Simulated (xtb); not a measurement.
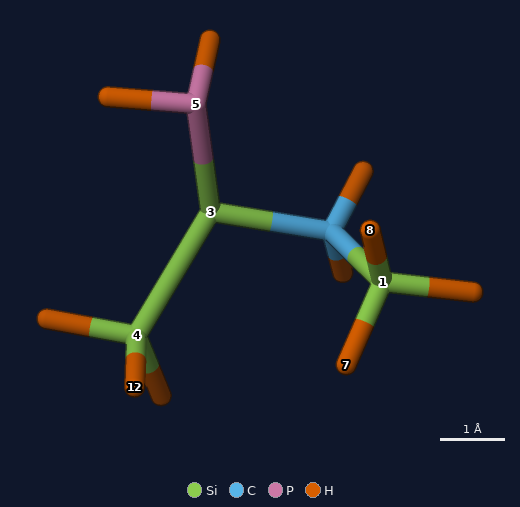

**Figure 1.** The structure as given in the input (stick view, seen on its broad side; atoms are numbered from 1 in the order of the input). Bond lengths as drawn: C–H 1.10 Å, C–Si 1.90 to 1.95 Å, H–P 1.40 Å, H–Si 1.45 to 1.47 Å, P–Si 2.23 Å and Si–Si 2.31 Å.

**Run report: CH₁₀PSi₃, frequency calculation (part 1 of 2)**

The run: frequency calculation of CH₁₀PSi₃, multiplicity 2. Method and program: GFN1-xTB (xtb 6.7.1).

The geometry was optimised with GFN1-xTB.

**The input (input.xyz)**
```
15
CH10PSi3
Si    -1.967594     0.836697     0.606473
C     -0.182267     1.432600     0.363647
Si     1.022984     0.104482    -0.409205
Si     1.206804    -1.776733     0.918854
P      0.455312    -0.078039    -2.558923
H     -2.794852     1.900440     1.153764
H     -1.996639    -0.283431     1.533811
H     -2.554815     0.413774    -0.654024
H     -0.157669     2.344325    -0.256481
H      0.220882     1.745704     1.342686
H      2.378980    -2.537790     0.482239
H      0.193283    -2.815983     1.120656
H      1.531614    -1.354951     2.282168
H      1.468336    -0.967893    -2.923421
H      1.175650     1.036790    -3.002255
```

**File detailed.inp**
```
$symmetry
   desy=0.0001
$end
```

Run as:
```bash
xtb input.xyz --uhf 1 --gfn 1 --input detailed.inp --hess | tee input.out
```

**Output**
```
* xtb version 6.7.1
   ID    Z sym.   atoms
    1   14 Si     1, 3, 4
    2    6 C      2
    3   15 P      5
    4    1 H      6-15

           -------------------------------------------------
          |                Calculation Setup                |
           -------------------------------------------------

          program call               : xtb input.xyz --uhf 1 --gfn 1 --input detailed.inp --hess
          coordinate file            : input.xyz
          omp threads                :                     1

           -------------------------------------------------
          |                 G F N 1 - x T B                 |
           -------------------------------------------------

      * Hamiltonian:
        H0-scaling (s, p, d)           1.850000    2.250000    2.000000
        zeta-weighting                 0.000000
      * Dispersion:
        s8                             2.400000
        a1                             0.630000
        a2                             5.000000
        s9                             0.000000
      * Repulsion:
        kExp                           1.500000
        rExp                           1.000000
      * Coulomb:
        alpha                          2.000000
        third order                    atomic
        anisotropic                    false
      * Halogen bond correction:
        rad-scale                      1.300000
        damping                        0.440000

          ...................................................
          :                      SETUP                      :
          :.................................................:
          :  # basis functions                  64          :
          :  # atomic orbitals                  60          :
          :  # shells                           34          :
          :  # electrons                        31          :
          :  # halogen bonds                     0          :
          :  max. iterations                   250          :
          :  Hamiltonian                  GFN1-xTB          :
          :  restarted?                      false          :
          :  GBSA solvation                  false          :
          :  PC potential                    false          :
          :  electronic temp.          300.0000000     K    :
          :  accuracy                    1.0000000          :
          :  -> integral cutoff          0.2500000E+02      :
          :  -> integral neglect         0.1000000E-07      :
          :  -> SCF convergence          0.1000000E-05 Eh   :
          :  -> wf. convergence          0.2000000E-04 e    :
          :  Broyden damping             0.4000000          :
          :  net charge                          0          :
          :  unpaired electrons                  1          :
          ...................................................

 iter      E             dE          RMSdq      gap      omega  full diag
   1    -15.6631633 -0.156632E+02  0.578E+00    2.16       0.0  T
   2    -15.7025916 -0.394284E-01  0.377E+00    1.94       1.0  T
   3    -15.6366316  0.659600E-01  0.259E+00    2.03       1.0  T
   4    -15.7730874 -0.136456E+00  0.360E-01    2.14       1.0  T
   5    -15.7747086 -0.162113E-02  0.882E-02    2.16       1.0  T
   6    -15.7748120 -0.103440E-03  0.263E-02    2.16       1.0  T
   7    -15.7748125 -0.463429E-06  0.152E-02    2.16       1.7  T
   8    -15.7748142 -0.174391E-05  0.515E-03    2.16       5.0  T
   9    -15.7748145 -0.275969E-06  0.122E-03    2.16      21.1  T
  10    -15.7748145 -0.220490E-07  0.238E-04    2.16     108.3  T
  11    -15.7748145 -0.651010E-09  0.761E-05    2.16     339.2  T
  12    -15.7748145 -0.596891E-10  0.157E-05    2.16    1646.9  T

   *** convergence criteria satisfied after 12 iterations ***

         #    Occupation            Energy/Eh            Energy/eV
      -------------------------------------------------------------
         1        2.0000           -0.7471253             -20.3303
       ...           ...                  ...                  ...
        10        2.0000           -0.4678454             -12.7307
        11        2.0000           -0.4665416             -12.6952
        12        2.0000           -0.4637704             -12.6198
        13        2.0000           -0.4569185             -12.4334
        14        2.0000           -0.4268249             -11.6145
        15        2.0000           -0.4031155             -10.9693
        16        1.0000           -0.3260469              -8.8722 (HOMO)
        17                         -0.2466875              -6.7127 (LUMO)
        18                         -0.2295014              -6.2451
        19                         -0.2083397              -5.6692
        20                         -0.1924809              -5.2377
        21                         -0.1855575              -5.0493
       ...                                ...                  ...
        60                          1.7689799              48.1364
      -------------------------------------------------------------
                  HL-Gap            0.0793593 Eh            2.1595 eV
             Fermi-level           -0.3254742 Eh           -8.8566 eV

 SCC (total)                   0 d,  0 h,  0 min,  0.057 sec
 SCC setup                      ...        0 min,  0.000 sec (  0.378%)
 Dispersion                     ...        0 min,  0.000 sec (  0.180%)
 classical contributions        ...        0 min,  0.000 sec (  0.071%)
 integral evaluation            ...        0 min,  0.011 sec ( 19.289%)
 iterations                     ...        0 min,  0.015 sec ( 27.358%)
 molecular gradient             ...        0 min,  0.029 sec ( 51.483%)
 printout                       ...        0 min,  0.001 sec (  1.194%)

         :::::::::::::::::::::::::::::::::::::::::::::::::::::
         ::                     SUMMARY                     ::
         :::::::::::::::::::::::::::::::::::::::::::::::::::::
         :: total energy             -15.639222444135 Eh    ::
         :: gradient norm              0.000121863008 Eh/a0 ::
         :: HOMO-LUMO gap              2.159477158586 eV    ::
         ::.................................................::
         :: SCC energy               -15.774814513674 Eh    ::
         :: -> electrostatic           0.008444999974 Eh    ::
         :: repulsion energy           0.143243692441 Eh    ::
         :: dispersion energy         -0.007651622903 Eh    ::
         :: halogen bond corr.         0.000000000000 Eh    ::
         :: add. restraining           0.000000000000 Eh    ::
         :: total charge               0.000000000000 e     ::
         :::::::::::::::::::::::::::::::::::::::::::::::::::::

           -------------------------------------------------
          |                Numerical Hessian                |
           -------------------------------------------------
step length          :   0.00500
SCC accuracy         :   0.30000
Hessian scale factor :   1.00000
frozen atoms in %    :   0.00000    0
RMS gradient         :   0.00012
estimated CPU  time      0.07 min

writing file <hessian>.

 projected vibrational frequencies (cm⁻¹)
eigval :       -0.00    -0.00    -0.00     0.00     0.00     0.00
eigval :       -8.74    69.56    83.17    93.21   109.72   122.77
eigval :      155.19   167.79   384.50   424.51   425.80   453.63
eigval :      510.28   545.09   599.16   617.51   632.20   665.02
eigval :      712.50   828.20   834.40   855.91   863.31   870.61
eigval :      875.78   899.14   953.00  1138.91  1361.38  2119.78
eigval :     2142.24  2144.21  2197.13  2199.55  2206.39  2232.26
eigval :     2282.64  2869.74  2888.00
           -------------------------------------------------
          |                Property Printout                |
           -------------------------------------------------

    * Orbital Energies and Occupations

         #    Occupation            Energy/Eh            Energy/eV
      -------------------------------------------------------------
         1        2.0000           -0.7471249             -20.3303
       ...           ...                  ...                  ...
         4        2.0000           -0.5995725             -16.3152
         5        2.0000           -0.5575136             -15.1707
         6        2.0000           -0.5205624             -14.1652
         7        2.0000           -0.5094668             -13.8633
         8        2.0000           -0.4739005             -12.8955
         9        2.0000           -0.4729868             -12.8706
        10        2.0000           -0.4678454             -12.7307
        11        2.0000           -0.4665415             -12.6952
        12        2.0000           -0.4637703             -12.6198
        13        2.0000           -0.4569185             -12.4334
        14        2.0000           -0.4268248             -11.6145
        15        2.0000           -0.4031153             -10.9693
        16        1.0000           -0.3260468              -8.8722 (HOMO)
        17                         -0.2466874              -6.7127 (LUMO)
        18                         -0.2295013              -6.2450
        19                         -0.2083396              -5.6692
        20                         -0.1924809              -5.2377
        21                         -0.1855575              -5.0493
        22                         -0.1796396              -4.8882
        23                         -0.1671170              -4.5475
        24                         -0.1654516              -4.5022
        25                         -0.1456626              -3.9637
        26                         -0.1335511              -3.6341
        27                         -0.1015744              -2.7640
       ...                                ...                  ...
        60                          1.7689800              48.1364
      -------------------------------------------------------------
                  HL-Gap            0.0793593 Eh            2.1595 eV
             Fermi-level           -0.3254741 Eh           -8.8566 eV
```

The xtb run behind this (15 atoms in its input) took 4.3 s on one thread of Intel Xeon at 2.5 GHz (Skylake/Cascade Lake). The host was shared, so the time is rough.
